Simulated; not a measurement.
Run report: LiCl, Wannier-function calculation

The run: Wannier-function calculation of LiCl (P6₃mc, 4 atoms in the cell). Method and program: maximally localised Wannier functions of PBE bands, plane waves, PAW, no spin polarisation.

The structure was built on a prototype by a generator. The geometry comes from this level: r2SCAN. It belongs to a series of runs on one base structure; here: anion s p.

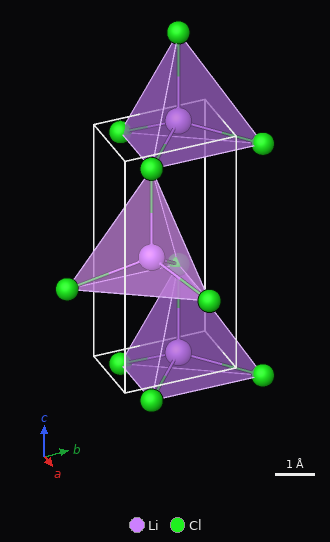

The structure (polyhedral view of the cell of the calculation, seen slightly off an axis; polyhedra are completed across the faces of the cell). An atom can appear more than once, as a periodic image.

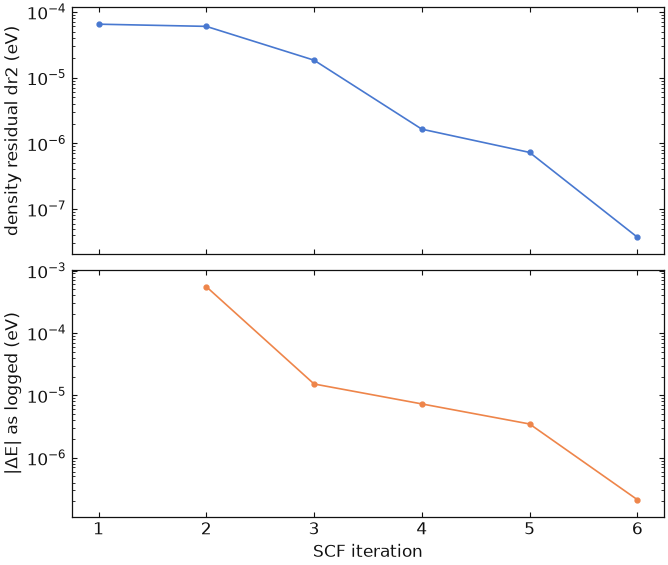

Convergence of the self-consistent field: density residual dr2 and size of the energy change against the SCF iteration. The residual falls at every step.

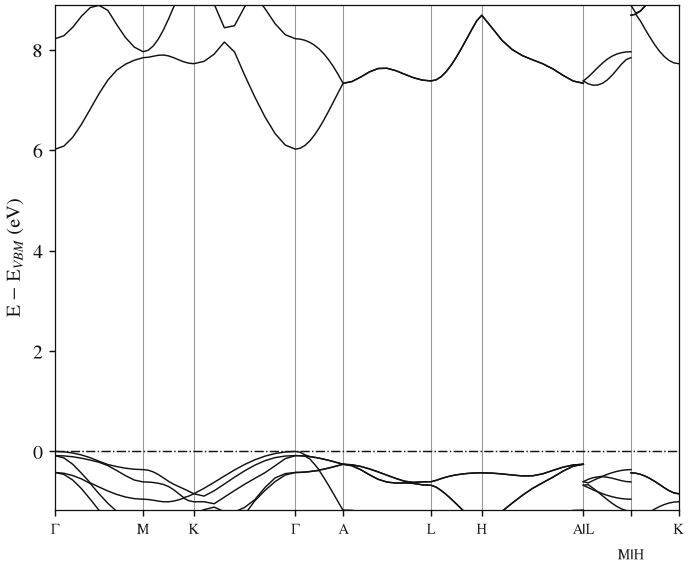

Band structure along Γ–M–K–Γ–A–L–H–A|L–M|H–K, with energies from the valence-band top. There is a gap of 6.02 eV on this path, direct, at Γ.

These pictures come from the run below.

The input
```yaml
crystal:
  lattice:
    - [3.8941840841, 0.0, 0.0]
    - [-1.9470920421, 3.3724623438, 0.0]
    - [0.0, 0.0, 6.2244574211]
  atoms:
    - { symbol: Li, position: [0.3333333333, 0.6666666667, -0.0031270717] }
    - { symbol: Li, position: [0.6666666667, 0.3333333333, 0.4968729283] }
    - { symbol: Cl, position: [0.3333333333, 0.6666666667, 0.3781270717] }
    - { symbol: Cl, position: [0.6666666667, 0.3333333333, 0.8781270717] }
kpoints:
  mp_grid: { grid: [6, 6, 4] }
  band_path:
    path:
      - [[0.0, 0.0, 0.0], [0.5, -1.584377621222e-17, -1.687887216412e-18], [0.3333333333333, 0.3333333333333, -1.233350741154e-18], [0.0, 0.0, 0.0], [-2.642065042923e-35, 4.249591068333e-35, 0.5], [0.5, -1.57104384695e-17, 0.5], [0.3333333333333, 0.3333333333333, 0.5], [-2.642065042923e-35, 4.249591068333e-35, 0.5]]
      - [[0.5, -1.57104384695e-17, 0.5], [0.5, -1.584377621222e-17, -1.687887216412e-18]]
      - [[0.3333333333333, 0.3333333333333, 0.5], [0.3333333333333, 0.3333333333333, -1.233350741154e-18]]
    npoints: 10
hamiltonian:
  xc: pbe
scf:
  occupations: { method: fixed }
  n_extra_bands: 6
output:
  forces: false
  stress: false
  eigenvalues: true
  wannier:
    kmesh: [6, 6, 4]
    projections: [{ species: Cl, l: s, shell: 3 }, { species: Cl, l: p, shell: 3 }]
    minimise: true
    write_hr: true
    conv_tol: 1.0e-08
    max_iter: 3000
```

File wannier.win
```
! dft wannier90 interface
! projections by site (counted from 0) and shell: 2 3S, 3 3S, 2 3P, 3 3P
! states of the run's bands (counted from 1): 3-10
! their least projectability: 0.9840
num_bands = 8
num_wann  = 8
num_iter  = 2000
conv_tol = 1e-8
conv_window = 5
guiding_centres = true
write_hr = true

begin unit_cell_cart
Ang
       3.8941840840748063    2.886750359975972e-11                      0.0
      -1.9470920420624032        3.372462343807385                      0.0
                      0.0                      0.0             6.2244574211
end unit_cell_cart

begin atoms_frac
Li        0.3333333333333333       0.6666666666666666            -0.0031270717
Li        0.6666666666666666       0.3333333333333333             0.4968729283
Cl        0.3333333333333333       0.6666666666666666             0.3781270717
Cl        0.6666666666666666       0.3333333333333333             0.8781270717
end atoms_frac

mp_grid = 6 6 4
```

Launched with:
```bash
dft run input.yaml --threads 4 --pin off --max-ram 3686MiB --backend cpu --events-out ev --progress --plain --runs-dir out
```

The program's output
```
scf.n_extra_bands = 6 over 10 filled bands (N_el = 20.0): the run solves 16 bands
Engine: dft, aarch64-unknown-linux-gnu
Pseudopotentials: kind: paw
Pseudopotential: Li, paw, valence charge 3, recommended cutoff 420 eV (normal), Li.paw
Pseudopotential: Cl, paw, valence charge 7, recommended cutoff 420 eV (normal), Cl.paw
Functional definition: PBE
  parameter kappa = 0.804
  parameter beta = 0.06672455060314922
  exchange = pbe_x(kappa = kappa, mu = beta*pi^2/3)
  correlation = pbe_c(beta = beta)
Crystal: 4 atoms, lattice volume = 81.746 Å³
Basis set: ecut = 420 eV, 1617 PW (Γ)
Bands: 16, of which v1, the nominal top of the filled ones, is band 10 counted from 1 (9 counted from 0)
Symmetry: 12 space group operations
Space group: P63mc (ITA 186), of the structure as read, at distance tolerance 4.3e-5 Å
k-points: 21 of 144 (time reversal used)
Non-local potential: Li, projectors of the file, l = 0: 3, l = 1: 2, l = 2: 1
Non-local potential: Cl, projectors of the file, l = 0: 2, l = 1: 2, l = 2: 2
PAW form: soft (Blöchl's): semilocal exchange-correlation on the pseudo side does not see the compensation charge
PAW one-centre angular grid: Li, 110 points (default); XC on 64 Gauss nodes
PAW one-centre angular grid: Cl, 110 points (default); XC on 64 Gauss nodes
Initial density: superposition of atomic densities (neutral atoms: chi_scale 0, normalization atom), corrected by the library's trained network
Initial wavefunctions: pseudopotential atomic-orbital guess
Functional: x = pbe(κ = 0.804, μ = 0.2195149727645171), c = pbe(β = 0.06672455060314922)
SCF iter   1: F=—  HF=-2575.767184 eV  |F-HF|=—  |Δ(HF+E_count)|=         —  Δρ=3.38e-4  dr2=6.50e-5  ethr=1.77e-3  ⟨swp⟩=4.2  Hψ=1554  notcnv=0  defer=77
preconditioner: auto → Resta (q_TF=auto, 2.158 Å⁻¹)  ε∞=2.5  [insulator: Δε(μ)=6.026 eV  Ē_g=13.365 eV  n_scr=22 (ndim 8)  ℏωp=16.4 eV  f_vac=0.045  ε∞_Penn≈2.5]
SCF iter   2: F=—  HF=-2575.766632 eV  |F-HF|=—  |Δ(HF+E_count)|=   5.52e-4  Δρ=2.33e-4  dr2=6.02e-5  ethr=3.25e-7  ⟨swp⟩=2.5  Hψ=762  notcnv=0  defer=83
SCF iter   3: F=—  HF=-2575.766617 eV  |F-HF|=—  |Δ(HF+E_count)|=   1.52e-5  Δρ=1.27e-4  dr2=1.84e-5  ethr=3.01e-7  ⟨swp⟩=2.0  Hψ=434  notcnv=0  defer=83
SCF iter   4: F=—  HF=-2575.766624 eV  |F-HF|=—  |Δ(HF+E_count)|=   7.28e-6  Δρ=4.73e-5  dr2=1.64e-6  ethr=9.19e-8  ⟨swp⟩=2.0  Hψ=468  notcnv=0  defer=84
SCF iter   5: F=—  HF=-2575.766628 eV  |F-HF|=—  |Δ(HF+E_count)|=   3.47e-6  Δρ=2.90e-5  dr2=7.26e-7  ethr=8.20e-9  ⟨swp⟩=2.0  Hψ=442  notcnv=0  defer=84
SCF iter   6: F=-2575.766628 eV  HF=-2575.766628 eV  |F-HF|=2.65e-8  |Δ(HF+E_count)|=   2.12e-7  Δρ=6.49e-6  dr2=3.72e-8  ethr=5.00e-10  ⟨swp⟩=6.4  Hψ=1703  notcnv=0
SCF 1 converged in 6 iterations: F = -2575.766628 eV  dr2 = 3.72e-8
  greatest PAW one-centre occupation: 1.000 electrons in one spin orbital (limit 2), on the Li atom at site 1 (counted from 0), in its partial waves of l = 0
NSCF: frozen V_eff on 93 k-points
NSCF: frozen V_eff on 24 k-points
the Wannier pass solved 24 of the 144 points of its mesh, and has the states at the others by symmetry: states obtained by the crystal's operations at points that were solved too leave a residual of 2.50e-13 eV (read by the count's bands and the next), within 6.67e-6 eV
SCF converged after 6 iterations
Free energy (F): -2575.766628 eV
Harris-Foulkes:  -2575.766628 eV  (|F-HF|=2.65e-8)
Internal energy: -2575.766628 eV  (E = F + TS)
E sigma→0 (E₀):  -2575.766628 eV
Fermi energy:    -0.163199 eV
--- Per-component energies (eV) ---
  E_band       = -236.236636
  E_kinetic    = 367.802804
  E_local      = -794.728275  (includes V_loc(G=0)·N_el)
  E_nonlocal   = -9.296293
  E_hartree    = 246.511954
  E_xc         = -237.112796
  E_vxc        = -273.460528  (∫ρ·V_xc dr)
  E_paw        = -1360.996745  (= ΣΔE_a)
  E_vpaw       = -19.574724  (= ΣTr[D̂ρ^β])
  E_aug_tail   = 0.000208  (compensation charges beyond the density's cutoff)
  E_ewald      = -787.947485
  E_smearing   = -0.000000  (= −TS)
  E_closure    = 0.000000  (closes the sum)
  Σ components = -2575.766628   (vs F -2575.766628, Δ=0.00e0)
--- Band table (eV; the first three rows and the last of 21) ---
  k-point 0: bands = ["-43.0405", "-43.0389", "-12.9610", "-12.6373", "-2.2776", "-0.5819", "-0.5819", "-0.2465", "-0.2465", "-0.1632", "5.8569", "8.0568", "9.7373", "9.7373", "10.2516", "10.6749"]
  k-point 1: bands = ["-43.0403", "-43.0391", "-12.9167", "-12.6881", "-2.0167", "-0.5443", "-0.5345", "-0.5345", "-0.2973", "-0.2973", "6.2816", "7.8509", "9.7475", "9.7475", "10.1193", "10.3857"]
  k-point 2: bands = ["-43.0397", "-43.0397", "-12.8057", "-12.8057", "-1.3357", "-1.3357", "-0.4177", "-0.4177", "-0.4177", "-0.4177", "7.1690", "7.1690", "9.9465", "9.9465", "9.9465", "9.9465"]
  k-point 20: bands = ["-43.0387", "-43.0387", "-12.5991", "-12.5991", "-1.7154", "-1.7154", "-1.6229", "-1.6229", "-0.5892", "-0.5892", "8.5242", "8.5242", "8.7230", "8.7230", "11.5013", "11.5013"]
Wannier search: line search 1 of at most 3000: gauge-dependent spread (as the search counts it) 3.0985529 Å², largest recent change 3.4e-2 Å² and fall left 1.9e-4 Å² against conv_tol 1.0e-8 Å², 0 stops escaped
```

File wannier.spreads.toml
```
omega_i_ang2 = 6.371501157081298
omega_d_ang2 = 0.00020044354908406187
omega_od_ang2 = 1.4122853073632533
omega_total_ang2 = 7.783986907993635
least_projectability = 0.9840120134985293
b_vectors_match_mmn = true
n_iter = 36
converged = true
rejected_fitted_steps = 1

[[wannier]]
r = [-0.3850984612908115, 2.025971525451698, 2.5092796709855913]
spread = 0.9712363333957104

[[wannier]]
r = [1.947092045146672, 0.6794807130511349, 5.621508379163928]
spread = 0.9712363357597624

[[wannier]]
r = [0.0000000013267706714999438, 2.6929816306322825, 2.509279669830638]
spread = 0.9712363358081824

[[wannier]]
r = [1.5619935796069748, 1.3464908128774342, 5.6215083796033385]
spread = 0.971236337265573

[[wannier]]
r = [2.332190501500573, 1.3464908171253251, 5.621508378623846]
spread = 0.9712363387630916

[[wannier]]
r = [0.3850984582944347, 2.0259715324572314, 2.5092796665493715]
spread = 0.9712363464208114

[[wannier]]
r = [0.0000000017723167036769753, 2.248308228253006, 1.8828492409173998]
spread = 0.9782844389695882

[[wannier]]
r = [1.9470920419105249, 1.1241541154263948, 4.995077953098072]
spread = 0.9782844416112653

[[curvature_check]]
after_line_search = 19
omega_tilde_before_ang2 = 1.6697535514180037
krylov_steps = 39
lowest_ritz_value_ang2 = -0.6943956337635134
residual_ang2 = 1.9934799004048104e-18
settled = true
first_negative_step = 3
curvature_along_ang2 = -0.6943697663220526
angle_rad = 0.4881563781611227
omega_tilde_after_ang2 = 1.577390231607579
outcome = "escaped"

[[curvature_check]]
after_line_search = 36
omega_tilde_before_ang2 = 1.4124857509123374
krylov_steps = 29
lowest_ritz_value_ang2 = 0.17086474688805448
residual_ang2 = 9.078224374029541e-10
settled = true
outcome = "no-negative-curvature"
```

Key numbers

| quantity | value |
| --- | --- |
| outcome | converged |
| space group (tolerance 0.01 Å) | P6₃mc (186) |
| electrons treated | 20 |
| free energy | −2575.7666 eV |
| total spread of the Wannier functions | 7.784 Å² |
| Fermi energy | −0.163 eV |
| gap on the k-point mesh | 6.02 eV |
| hardware | 4 threads of Arm Neoverse V1, 24 GiB of memory available, shared host |
| wall time | 3 s (CPU time 11 s) |
| peak memory | 0.34 GiB |
